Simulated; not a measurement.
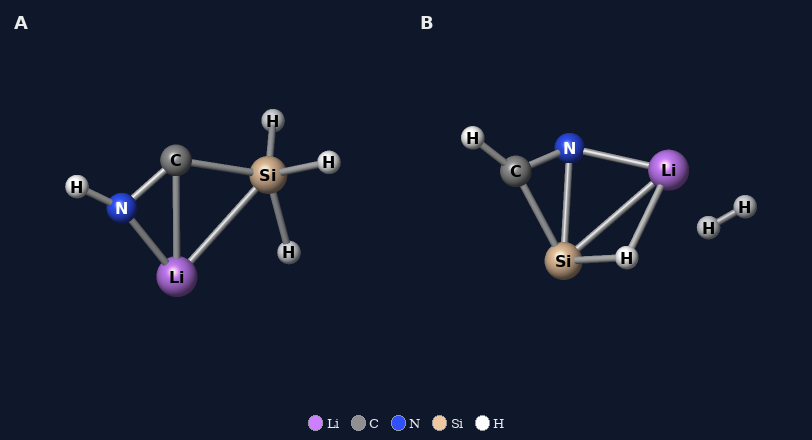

2 stationary structures of one formula. Geometries: PBE0-D4/def2-TZVP. Electronic energies: RHF-CCSD(T) (frozen core)/def2-TZVPP, without zero-point energy. No frequency run is at hand to confirm each as a minimum. Each is one conformer, not always the lowest.

Which is lowest in energy, and by how much?

A is lowest (Cs); B lies 0.383 eV above it (C1).

Give E(B) − E(A) in eV at these levels too: PBE0-D4/def2-TZVP; PBE0-D4/def2-TZVPP; ωB97M-V/def2-TZVPP; RHF-CCSD(T) (frozen core)/def2-TZVPP; B3LYP-D4/def2-TZVPP; PBE-D4/def2-TZVPP; r2SCAN-D4/def2-TZVPP.

| level | E(B) − E(A) (eV) |
| --- | --- |
| PBE0-D4/def2-TZVP | +0.496 |
| PBE0-D4/def2-TZVPP | +0.489 |
| ωB97M-V/def2-TZVPP | +0.413 |
| RHF-CCSD(T) (frozen core)/def2-TZVPP | +0.383 |
| B3LYP-D4/def2-TZVPP | +0.475 |
| PBE-D4/def2-TZVPP | +0.355 |
| r2SCAN-D4/def2-TZVPP | +0.465 |

Cost: 14 timed runs behind this (inputs of 8 atoms) took 2 s to 1.9 min of wall time each (median 4.2 s), on 2 threads of Arm Neoverse V1. The hosts were shared with other jobs. The program was a development build.
